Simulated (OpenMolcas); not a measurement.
# C2H6Se (dimethyl selenide): a chain of runs

Aim: a series of 14 runs (UHF/ANO-S-VDZP, CASSCF(2,2)/ANO-S-VDZP, CASPT2(2,2)/ANO-S-VDZP) of C2H6Se. 

The calculation is run with OpenMolcas 26.06.

## 1. The molecule

C2H6Se has 9 atoms, charge 0, and is taken as a singlet. As SMILES, `C[Se]C`. The coordinates come from a PBE0-D4/def2-TZVP relaxation.

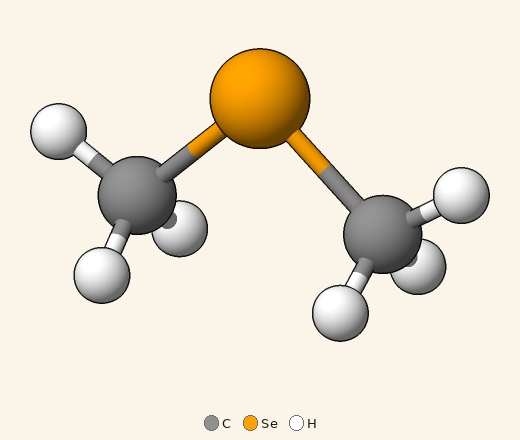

Viewed from a chosen angle; carbon grey, selenium orange, hydrogen white.

## 2. The energy at UHF/ANO-S-VDZP (RICD fitting, scramble 0.25) (run 1)

Contents of step1.inp:

```
* C2H6Se Hartree-Fock

&GATEWAY
 Coord
 9
 angstrom
 C       -0.594400       0.668400      -1.138000
 Se       1.137100       0.569700      -0.268200
 C        0.625700      -0.672800       1.131400
 H       -0.892600      -0.313800      -1.503200
 H       -0.489400       1.349300      -1.982000
 H       -1.343000       1.060700      -0.450400
 H       -0.158200      -0.242200       1.753800
 H        0.291600      -1.615500       0.699100
 H        1.511500      -0.850200       1.740300
 Basis = ANO-S-VDZP
 Group = NoSym
 RICD

&SEWARD

&SCF
 UHF
 Scramble = 0.25
 PrOrbitals = 0
```

Started as:

```bash
$ export MOLCAS_MEM=1860
$ pymolcas step1.inp > step1.log
```

Log:

```text
--- Start Module: gateway ---
[...]
--- Stop Module: gateway /rc=_RC_ALL_IS_WELL_ ---
[...]
--- Start Module: seward ---
[...]
      Basis functions           85
--- Stop Module: seward /rc=_RC_ALL_IS_WELL_ ---
[...]
--- Start Module: scf ---
[...]
       Convergence after  15 Iterations
[...]
::    Total SCF energy                              -2479.1107316435
[...]
      Total spin, S                                     0.0000000000
[...]
      Total electronic charge=   52.000000
      Total            charge=   -0.000000
[...]
      Dipole Moment (debye):
      Origin of the operator (angstrom)=    0.8199    0.4079   -0.1933
                   X= -1.5457E+00               Y= -7.8815E-01               Z=  3.6511E-01           Total=  1.7731E+00
      Quadrupole Moment (debye*angstrom):
[...]
--- Stop Module: scf /rc=_RC_ALL_IS_WELL_ ---
[...]
```

Wall time 9.3 s (1 thread of AMD EPYC 7R43 (Zen 3), shared host); peak memory 0.14 GiB.

## 3. The vertical excitations at CASSCF(2,2)/ANO-S-VDZP (RICD fitting, 3 states averaged) (run 2)

Contents of step2.input:

```
* C2H6Se CASSCF
>>> EXPORT MOLCAS_PRINT=2

&GATEWAY
  Coord
  9
  angstrom
  C       -0.594400       0.668400      -1.138000
  Se       1.137100       0.569700      -0.268200
  C        0.625700      -0.672800       1.131400
  H       -0.892600      -0.313800      -1.503200
  H       -0.489400       1.349300      -1.982000
  H       -1.343000       1.060700      -0.450400
  H       -0.158200      -0.242200       1.753800
  H        0.291600      -1.615500       0.699100
  H        1.511500      -0.850200       1.740300
  Basis=ANO-S-VDZP
  Group=NoSym
  RICD

&SEWARD

&RASSCF
  FileOrb=$CurrDir/step1.UnaOrb
  Spin=1
  Nactel=2 0 0
  Inactive=25
  Ras2=2
  CIRoot=3 3 1
  OrbListing=Nothing
  OrbAppear=Compact
```

Started as:

```bash
$ export MOLCAS_MEM=1860
$ pymolcas step2.input > step2.log
```

Log:

```text
--- Start Module: gateway ---
[...]
--- Stop Module: gateway /rc=_RC_ALL_IS_WELL_ ---
[...]
--- Start Module: seward ---
[...]
      Basis functions           85
--- Stop Module: seward /rc=_RC_ALL_IS_WELL_ ---
[...]
--- Start Module: rasscf ---
[...]
      Number of active orbitals                  2
[...]
      Spin quantum number                      0.0
[...]
      Active orbitals                            2
[...]
      Number of CSFs                             3
[...]
      Number of root(s) required                 3
[...]
      Convergence after 25 iterations
[...]
      printout of CI-coefficients larger than  0.05 for root  1
      energy=   -2479.105262
      conf/sym  11     Coeff  Weight
             1  20   0.84955 0.72173
             2  ud   0.51251 0.26267
             3  02   0.12490 0.01560
[...]
      Natural orbitals and occupation numbers for root  1
      sym 1:   1.998726   0.001274
      Natural orbitals and occupation numbers for root  2
      sym 1:   0.999998   1.000002
      Natural orbitals and occupation numbers for root  3
      sym 1:   0.001274   1.998726
      ************************************************************************************************************************
      *                                                    Final results                                                     *
[...]
::    RASSCF root number  1 Total energy:  -2479.10526216
::    RASSCF root number  2 Total energy:  -2478.91853710
::    RASSCF root number  3 Total energy:  -2478.65695625
[...]
      Total electronic charge=   52.000000
      Total            charge=   -0.000000
[...]
      Dipole Moment (debye):
      Origin of the operator (angstrom)=    0.8199    0.4079   -0.1933
                   X= -7.0009E-01               Y= -3.5783E-01               Z=  1.6545E-01           Total=  8.0346E-01
      Quadrupole Moment (debye*angstrom):
[...]
--- Stop Module: rasscf /rc=_RC_ALL_IS_WELL_ ---
[...]
```

Wall time 14 s (1 thread of AMD EPYC 7R43 (Zen 3), shared host); peak memory 0.14 GiB.

The roots found:

```tsv
excited state	energy (eV)
1	5.081
2	12.199
```

Runs 3 to 6 aren't shown in full; the table further down has their settings and results.

## 4. The excited states at CASPT2(2,2)/ANO-S-VDZP (RICD fitting, ipea shift 0.25 Eh, pt2 variant MS, real shift 0.2 Eh, 3 states averaged) (run 7)

Contents of step7.inp:

```
* C2H6Se CASPT2
&GATEWAY
Coord
9
angstrom
C       -0.594400       0.668400      -1.138000
Se       1.137100       0.569700      -0.268200
C        0.625700      -0.672800       1.131400
H       -0.892600      -0.313800      -1.503200
H       -0.489400       1.349300      -1.982000
H       -1.343000       1.060700      -0.450400
H       -0.158200      -0.242200       1.753800
H        0.291600      -1.615500       0.699100
H        1.511500      -0.850200       1.740300
Basis
ANO-S-VDZP
Group
NoSym
RICD
&SEWARD
&RASSCF
FileOrb
$CurrDir/step2.RasOrb
Spin
1
Nactel
2 0 0
Inactive
25
Ras2
2
CIRoot
3 3 1
OrbListing
Nothing
OrbAppear
Compact
&CASPT2
Multistate
all
Shift
0.2
&RASSI
NrOfJobIphs
1 all
IphNames
JOBMIX
EJob
```

Started as:

```bash
$ export MOLCAS_MEM=1860
$ pymolcas step7.inp > step7.log
```

Log:

```text
--- Start Module: gateway ---
[...]
--- Stop Module: gateway /rc=_RC_ALL_IS_WELL_ ---
[...]
      Basis functions           85
[...]
      Number of active orbitals                  2
[...]
      Spin quantum number                      0.0
[...]
      Active orbitals                            2
[...]
      Number of CSFs                             3
[...]
      Number of root(s) required                 3
[...]
      Convergence after  4 iterations
[...]
      printout of CI-coefficients larger than  0.05 for root  1
      energy=   -2479.105262
      conf/sym  11     Coeff  Weight
             1  20   0.32512 0.10570
             2  ud   0.68751 0.47267
             3  02   0.64933 0.42163
[...]
      Natural orbitals and occupation numbers for root  1
      sym 1:   0.001274   1.998726
      Natural orbitals and occupation numbers for root  2
      sym 1:   0.999996   1.000004
      Natural orbitals and occupation numbers for root  3
      sym 1:   1.998726   0.001274
      ************************************************************************************************************************
      *                                                    Final results                                                     *
[...]
::    RASSCF root number  1 Total energy:  -2479.10526218
::    RASSCF root number  2 Total energy:  -2478.91853695
[...]
      Total electronic charge=   52.000000
      Total            charge=   -0.000000
[...]
      Dipole Moment (debye):
      Origin of the operator (angstrom)=    0.8199    0.4079   -0.1933
                   X= -7.0018E-01               Y= -3.5777E-01               Z=  1.6536E-01           Total=  8.0349E-01
      Quadrupole Moment (debye*angstrom):
[...]
--- Start Module: caspt2 ---
[...]
::    MS-CASPT2 Root  3     Total energy:  -2479.08240140
[...]
--- Stop Module: caspt2 /rc=_RC_ALL_IS_WELL_ ---
[...]
--- Start Module: rassi ---
[...]
 ###    WARNING: EJOB used when HEFF is available, possible                  ###
 ###    extra interaction between states is ignored!                         ###
 ###############################################################################
[...]
::    RASSI State    1     Total energy:   -2479.51199054560493
::    RASSI State    2     Total energy:   -2479.33272527876125
::    RASSI State    3     Total energy:   -2479.08240139660211
[...]
  SPIN-FREE ENERGIES:
  (Shifted by EMIN (a.u.) =      -2479.5119905456)
 SF State       Relative EMIN(au)   Rel lowest level(eV)    D:o, cm**(-1)
     1             0.0000000000        0.0000000000              0.0000
     2             0.1792652668        4.8780564166          39344.1784
     3             0.4295891490       11.6897162606          94283.9201
[...]
--- Stop Module: rassi /rc=_RC_ALL_IS_WELL_ ---
[...]
```

It took 11 s on 1 thread of AMD EPYC 7R43 (Zen 3), shared host; peak memory 0.14 GiB.

The roots found:

```tsv
excited state	energy (eV)	strength
1	4.878	0.0000
2	11.690	0.0000
```

Runs 8 to 13 aren't shown in full; the table further down has their settings and results.

## 5. The triplet: the energy at CASPT2(2,2)/ANO-S-VDZP (RICD fitting, ipea shift 0.25 Eh, pt2 variant SS, real shift 0.5 Eh) (run 14)

Contents of step14.inp:

```
&GATEWAY
Coord
9
angstrom
C       -0.594400       0.668400      -1.138000
Se       1.137100       0.569700      -0.268200
C        0.625700      -0.672800       1.131400
H       -0.892600      -0.313800      -1.503200
H       -0.489400       1.349300      -1.982000
H       -1.343000       1.060700      -0.450400
H       -0.158200      -0.242200       1.753800
H        0.291600      -1.615500       0.699100
H        1.511500      -0.850200       1.740300
Basis = ANO-S-VDZP
Group = NoSym
RICD
&SEWARD
&RASSCF
FileOrb = $CurrDir/step2.RasOrb
Spin = 3
Nactel = 2 0 0
Inactive = 25
Ras2 = 2
OrbListing = Nothing
OrbAppear = Compact
&CASPT2
Shift = 0.5
&RASSI
NrOfJobIphs = 1 all
IphNames
JOBMIX
EJob
```

Started as:

```bash
$ export MOLCAS_MEM=1860
$ pymolcas step14.inp > step14.log
```

Log:

```text
--- Start Module: gateway ---
[...]
--- Stop Module: gateway /rc=_RC_ALL_IS_WELL_ ---
[...]
      Basis functions           85
[...]
      Number of active orbitals                  2
[...]
      Spin quantum number                      1.0
[...]
      Active orbitals                            2
[...]
      Number of CSFs                             1
[...]
      Number of root(s) required                 1
[...]
      Convergence after 12 iterations
[...]
      printout of CI-coefficients larger than  0.05 for root  1
      energy=   -2478.944018
      conf/sym  11     Coeff  Weight
             1  uu   1.00000 1.00000
      Natural orbitals and occupation numbers for root  1
      sym 1:   1.000000   1.000000
      ************************************************************************************************************************
      *                                                    Final results                                                     *
[...]
::    RASSCF root number  1 Total energy:  -2478.94401805
[...]
      Total electronic charge=   52.000000
      Total            charge=   -0.000000
[...]
      Dipole Moment (debye):
      Origin of the operator (angstrom)=    0.8199    0.4079   -0.1933
                   X= -1.0655E+00               Y= -5.4376E-01               Z=  2.5164E-01           Total=  1.2224E+00
      Quadrupole Moment (debye*angstrom):
[...]
--- Start Module: caspt2 ---
[...]
      E2 (Variational):          -0.3941909865
      Total energy:           -2479.3382090402
[...]
      Reference weight:           0.90092
[...]
::    CASPT2 Root  1     Total energy:  -2479.33820904
[...]
--- Stop Module: caspt2 /rc=_RC_ALL_IS_WELL_ ---
--- Start Module: rassi ---
[...]
 ###    WARNING: EJOB used when HEFF is available, possible                  ###
 ###    extra interaction between states is ignored!                         ###
 ###############################################################################
[...]
::    RASSI State    1     Total energy:   -2479.33820904016193
[...]
  SPIN-FREE ENERGIES:
  (Shifted by EMIN (a.u.) =      -2479.3382090402)
 SF State       Relative EMIN(au)   Rel lowest level(eV)    D:o, cm**(-1)
     1             0.0000000000        0.0000000000              0.0000
[...]
--- Stop Module: rassi /rc=_RC_ALL_IS_WELL_ ---
[...]
```

It took 9.6 s on 1 thread of AMD EPYC 7R43 (Zen 3), shared host; peak memory 0.14 GiB.

## 6. The series

```tsv
run	level	task	scramble	partner	energy (Eh)	dipole moment (D) of the reference	wall time
1	UHF/ANO-S-VDZP (RICD fitting, scramble 0.25)	energy	0.25	base	-2479.110732	1.77	9.3 s
2	CASSCF(2,2)/ANO-S-VDZP (RICD fitting, 3 states averaged)	excited	–	base	-2479.105262	1.77	14 s
3	CASPT2(2,2)/ANO-S-VDZP (RICD fitting, ipea shift 0.25 Eh, pt2 variant MS, real shift 0 Eh, 3 states averaged)	excited	–	base	-2479.514499	1.77	12 s
4	CASPT2(2,2)/ANO-S-VDZP (RICD fitting, ipea shift 0.25 Eh, pt2 variant SS, real shift 0 Eh)	energy	–	triplet	-2479.350493	1.22	11 s
5	CASPT2(2,2)/ANO-S-VDZP (RICD fitting, ipea shift 0.25 Eh, pt2 variant MS, real shift 0.1 Eh, 3 states averaged)	excited	–	base	-2479.513808	1.77	11 s
6	CASPT2(2,2)/ANO-S-VDZP (RICD fitting, ipea shift 0.25 Eh, pt2 variant SS, real shift 0.1 Eh)	energy	–	triplet	-2479.349792	1.22	9.9 s
7	CASPT2(2,2)/ANO-S-VDZP (RICD fitting, ipea shift 0.25 Eh, pt2 variant MS, real shift 0.2 Eh, 3 states averaged)	excited	–	base	-2479.511991	1.77	11 s
8	CASPT2(2,2)/ANO-S-VDZP (RICD fitting, ipea shift 0.25 Eh, pt2 variant SS, real shift 0.2 Eh)	energy	–	triplet	-2479.347948	1.22	10 s
9	CASPT2(2,2)/ANO-S-VDZP (RICD fitting, ipea shift 0.25 Eh, pt2 variant MS, real shift 0.3 Eh, 3 states averaged)	excited	–	base	-2479.509338	1.77	12 s
10	CASPT2(2,2)/ANO-S-VDZP (RICD fitting, ipea shift 0.25 Eh, pt2 variant SS, real shift 0.3 Eh)	energy	–	triplet	-2479.345265	1.22	10 s
11	CASPT2(2,2)/ANO-S-VDZP (RICD fitting, ipea shift 0.25 Eh, pt2 variant MS, real shift 0.4 Eh, 3 states averaged)	excited	–	base	-2479.506067	1.77	11 s
12	CASPT2(2,2)/ANO-S-VDZP (RICD fitting, ipea shift 0.25 Eh, pt2 variant SS, real shift 0.4 Eh)	energy	–	triplet	-2479.341963	1.22	10 s
13	CASPT2(2,2)/ANO-S-VDZP (RICD fitting, ipea shift 0.25 Eh, pt2 variant MS, real shift 0.5 Eh, 3 states averaged)	excited	–	base	-2479.502338	1.77	11 s
14	CASPT2(2,2)/ANO-S-VDZP (RICD fitting, ipea shift 0.25 Eh, pt2 variant SS, real shift 0.5 Eh)	energy	–	triplet	-2479.338209	1.22	9.6 s
```

## 7. Outcome

| quantity | value |
| --- | --- |
| triplet, run 14: total energy | -2479.33821 Eh |
| triplet, run 14: dipole moment (CASSCF density) | 1.22 D |

All runs together took 2.5 min, the longest 14 s.
